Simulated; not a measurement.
C₃H₆OS: several calculations on one system

Part 1: Relaxation

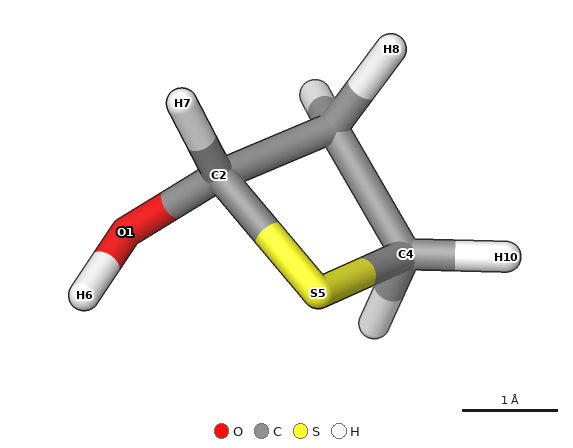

This is the input geometry for a relaxation of C3H6OS. A stick model, seen at a tilt.

The run was meant to prepare an end point of a later path (torsion) calculation, from a guessed geometry; whether the relaxed structure still is that end point isn't judged here.

Theory: RKS B3LYP-D4/6-31G*.

The input:
```yaml
crystal:
  periodic: [false, false, false]
  atoms:
    - { symbol: O, position_ang: [-1.6635, 0.5053, -0.5894] }
    - { symbol: C, position_ang: [-0.3271, 0.8271, -0.3836] }
    - { symbol: C, position_ang: [0.6164, -0.3559, -0.5921] }
    - { symbol: C, position_ang: [0.5226, -0.8455, 0.8678] }
    - { symbol: S, position_ang: [0.0655, 0.8405, 1.3757] }
    - { symbol: H, position_ang: [-2.1596, 1.1748, 0.0106] }
    - { symbol: H, position_ang: [-0.0003, 1.7367, -0.9184] }
    - { symbol: H, position_ang: [1.7173, -0.0315, -0.8116] }
    - { symbol: H, position_ang: [0.3542, -1.0609, -1.3052] }
    - { symbol: H, position_ang: [1.3404, -1.2983, 1.3503] }
    - { symbol: H, position_ang: [-0.4003, -1.5493, 1.0163] }
basis:
  gaussian: { orbitals: "6-31G*" }
hamiltonian:
  xc: b3lyp
  dispersion: d4
relax:
  f_tol: 0.015
  max_steps: 40
```

Run as
```bash
dft run input.yaml --threads 1 --pin off --max-ram 2048MiB --backend cpu --events-out ev --progress --plain --runs-dir out
```

Question: Where does the relaxation end?

Answer: The atom that moves furthest after the best rigid fit is H6 (0.43 Å). Largest moves by element: H 0.43 Å, S 0.20 Å, O 0.14 Å, C 0.08 Å. Some distances before and after: C2–S5 1.803 → 1.882 Å, C3–H8 1.169 → 1.094 Å, C3–H9 1.036 → 1.095 Å, O1–H6 1.027 → 0.970 Å. Among the angles between lasting bonds that change: C3–C4–H10 121.6° → 116.0°, C2–O1–H6 103.1° → 108.5°, C2–C3–H9 117.7° → 112.6°. After 8 geometry steps the energy has fallen by 0.538 eV. The largest force component goes from 3 to 0.0055 eV/Å.

History of the run:

```json
{"step": "0", "E − E(0), eV": "0.0000", "largest force component, eV/Å": "2.9983"}
{"step": "1", "E − E(0), eV": "-0.4451", "largest force component, eV/Å": "1.1751"}
{"step": "2", "E − E(0), eV": "-0.5183", "largest force component, eV/Å": "0.3058"}
{"step": "3", "E − E(0), eV": "-0.5280", "largest force component, eV/Å": "0.1890"}
{"step": "4", "E − E(0), eV": "-0.5303", "largest force component, eV/Å": "0.3104"}
{"step": "5", "E − E(0), eV": "-0.5367", "largest force component, eV/Å": "0.0942"}
{"step": "6", "E − E(0), eV": "-0.5378", "largest force component, eV/Å": "0.0151"}
{"step": "7", "E − E(0), eV": "-0.5380", "largest force component, eV/Å": "0.0086"}
{"step": "8", "E − E(0), eV": "-0.5380", "largest force component, eV/Å": "0.0055"}
```

Final geometry:

```xyz
11

O    -1.6356    0.5804   -0.7014
C    -0.3190    0.8505   -0.3090
C     0.5535   -0.3919   -0.5478
C     0.5715   -0.8967    0.9085
S    -0.0034    0.7540    1.5443
H    -2.2031    1.3052   -0.3947
H     0.0457    1.7945   -0.7304
H     1.5546   -0.1027   -0.8798
H     0.1185   -1.0769   -1.2826
H     1.5462   -1.1950    1.2997
H    -0.1633   -1.6783    1.1136
```

The end point in the same view:

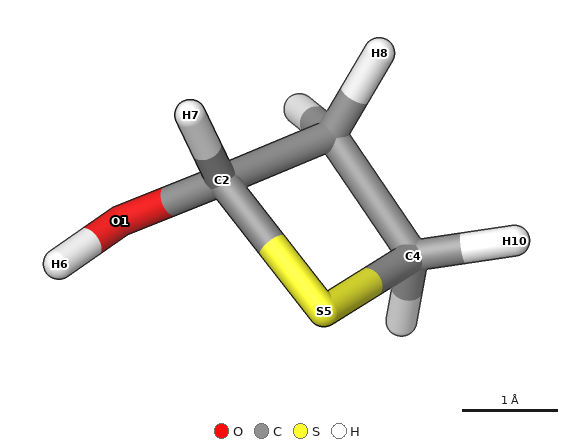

Part 2: Relaxation

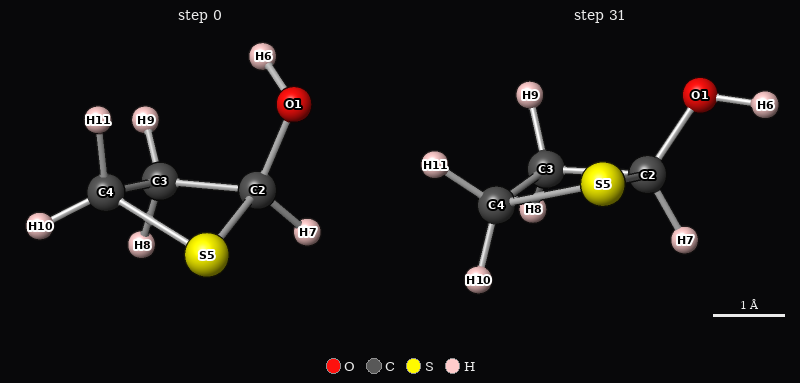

The structure of C3H6OS before (left) and after (right) a relaxation, at one scale.

A ball-and-stick model, seen from a free direction.

The run was meant to prepare an end point of a later path (torsion) calculation, from a guessed geometry; whether the relaxed structure still is that end point isn't judged here.

All numbers below come from RKS B3LYP-D4/6-31G* in the program.

Input
```yaml
crystal:
  periodic: [false, false, false]
  atoms:
    - { symbol: O, position_ang: [-1.6635, 0.5053, -0.5894] }
    - { symbol: C, position_ang: [-0.3271, 0.8271, -0.3836] }
    - { symbol: C, position_ang: [-0.11218, 2.28904, 0.00329] }
    - { symbol: C, position_ang: [0.00589, 2.78449, -1.45287] }
    - { symbol: S, position_ang: [0.51309, 1.11055, -1.95306] }
    - { symbol: H, position_ang: [-2.1596, 1.1748, 0.0106] }
    - { symbol: H, position_ang: [0.20303, 0.12385, 0.28316] }
    - { symbol: H, position_ang: [0.90436, 2.47451, 0.54887] }
    - { symbol: H, position_ang: [-0.85169, 2.75283, 0.56213] }
    - { symbol: H, position_ang: [0.63594, 3.58592, -1.71241] }
    - { symbol: H, position_ang: [-1.04867, 3.01212, -1.90589] }
basis:
  gaussian: { orbitals: "6-31G*" }
hamiltonian:
  xc: b3lyp
  dispersion: d4
relax:
  f_tol: 0.015
  max_steps: 40
```

Launched with:
```bash
dft run input.yaml --threads 1 --pin off --max-ram 2048MiB --backend cpu --events-out ev --progress --plain --runs-dir out
```

Question: Summarise the run.

Answer: Over 24 accepted moves (31 points after the start) the energy falls by 16.0 kcal/mol. Largest force component: 3.4 eV/Å at the start, 0.013 eV/Å at the end. The line search rejected the trial steps at points 8, 13, 16, 23, 24, 28, 30 of the run, counted from 0. The largest move after the best rigid fit is that of H6, 1.61 Å. Largest moves by element: H 1.61 Å, S 1.07 Å, O 0.83 Å, C 0.27 Å. Some distances before and after: C2–S5 1.803 → 1.896 Å, C4–H11 1.170 → 1.092 Å, C3–H8 1.169 → 1.096 Å, C3–H9 1.036 → 1.093 Å. Bond angles that change, for instance: C2–C3–H9 117.7° → 107.8°, C3–C4–H10 121.6° → 113.7°, O1–C2–S5 110.8° → 118.1°. Among other motions, torsion angles change about O1–C2 by about 150°, C3–C4 by about 50°, C2–C3 by about 50°. Cost: 2 min on 1 thread of Intel(R) Xeon(R) Platinum 8375C CPU @ 2.90GHz (Ice Lake) (shared host), peak memory 0.21 GiB.

Part 3: Path

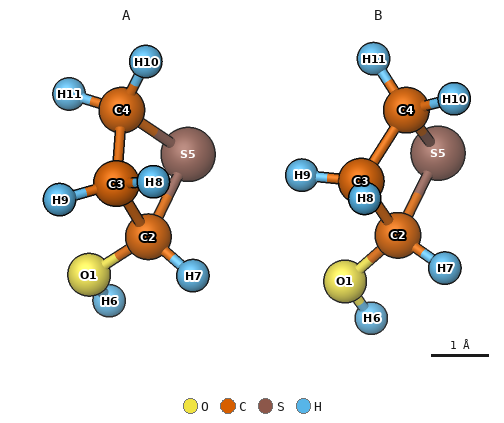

The two relaxed end points of a path for C3H6OS. The picture is a ball-and-stick view, seen from a free direction.

The calculation used RKS B3LYP-D4/6-31G*.

Input file:
```yaml
crystal:
  periodic: [false, false, false]
  atoms:
    - { symbol: O, position_ang: [-1.636475, 0.578485, -0.700802] }
    - { symbol: C, position_ang: [-0.319169, 0.849512, -0.311547] }
    - { symbol: C, position_ang: [0.552504, -0.394099, -0.547289] }
    - { symbol: C, position_ang: [0.572601, -0.893672, 0.910736] }
    - { symbol: S, position_ang: [-0.000663, 0.759538, 1.541613] }
    - { symbol: H, position_ang: [-2.203284, 1.304585, -0.395762] }
    - { symbol: H, position_ang: [0.045204, 1.791884, -0.736911] }
    - { symbol: H, position_ang: [1.553168, -0.106468, -0.881929] }
    - { symbol: H, position_ang: [0.116055, -1.081489, -1.278953] }
    - { symbol: H, position_ang: [1.547834, -1.190959, 1.30141] }
    - { symbol: H, position_ang: [-0.162174, -1.674316, 1.119834] }
basis:
  gaussian: { orbitals: "6-31G*" }
hamiltonian:
  xc: b3lyp
  dispersion: d4
neb:
  order_check: false
  images: 9
  f_tol: 0.03
  max_iterations: 27
  initial_path: idpp
  final_atoms:
    - { symbol: O, position_ang: [-1.55065635, 0.88239563, -0.98438888] }
    - { symbol: C, position_ang: [-0.3979152, 0.78313267, -0.21060865] }
    - { symbol: C, position_ang: [0.3969644, -0.48895015, -0.52349053] }
    - { symbol: C, position_ang: [0.72099785, -0.87960326, 0.93157988] }
    - { symbol: S, position_ang: [-0.5806875, 0.26171124, 1.60260773] }
    - { symbol: H, position_ang: [-1.96690057, 1.74358103, -0.82291863] }
    - { symbol: H, position_ang: [0.19741443, 1.70359222, -0.25232099] }
    - { symbol: H, position_ang: [1.2562284, -0.35175028, -1.1893287] }
    - { symbol: H, position_ang: [-0.28929557, -1.2084808, -0.97831563] }
    - { symbol: H, position_ang: [1.71857696, -0.57461326, 1.25687373] }
    - { symbol: H, position_ang: [0.56087415, -1.92801405, 1.19071067] }
```

Command:
```bash
dft run input.yaml --threads 1 --pin off --max-ram 2048MiB --backend cpu --events-out ev --progress --plain --runs-dir out
```

Predict the minimum-energy path and its barrier.

Answer. The highest point, image 5, lies 0.010 eV above the start and 0.012 eV above the end; the end is at −0.002 eV relative to the start. The motion is a rotation about the O1–C2 bond by about 15°, with a turn of about 40° about C2–C3, with a turn of about 30° about C2–S5, with a turn of about 40° about C3–C4, with a turn of about 30° about C4–S5. No bond forms or breaks between the ends. Bond angles that change up to the highest image, for instance: C2–C3–H9 112.6° → 109.8°, C4–C3–H8 111.3° → 113.7°. The band converged in 4 iterations. The largest component of the band force went from 0.68 to 0.025 eV/Å. The climbing image converged on the top of the path. Its vibrational analysis gives one imaginary mode (67i cm⁻¹), as a transition state must have. So low a barrier is close to what the force threshold can resolve.

Energies of the converged images:

```json
{"image": "0", "path (Å)": "0.00", "E (eV)": "0.000"}
{"image": "1", "path (Å)": "0.18", "E (eV)": "0.001"}
{"image": "2", "path (Å)": "0.35", "E (eV)": "0.004"}
{"image": "3", "path (Å)": "0.53", "E (eV)": "0.007"}
{"image": "4", "path (Å)": "0.70", "E (eV)": "0.009"}
{"image": "5", "path (Å)": "0.88", "E (eV)": "0.010"}
{"image": "6", "path (Å)": "1.06", "E (eV)": "0.009"}
{"image": "7", "path (Å)": "1.24", "E (eV)": "0.006"}
{"image": "8", "path (Å)": "1.42", "E (eV)": "0.003"}
{"image": "9", "path (Å)": "1.60", "E (eV)": "-0.001"}
{"image": "10", "path (Å)": "1.77", "E (eV)": "-0.002"}
```

The geometry at the top of the path:

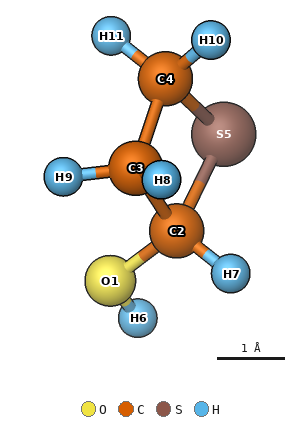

Cost: 2.7 min on 1 thread of Intel(R) Xeon(R) Platinum 8375C CPU @ 2.90GHz (Ice Lake), with other jobs on the host, peak memory 0.22 GiB.
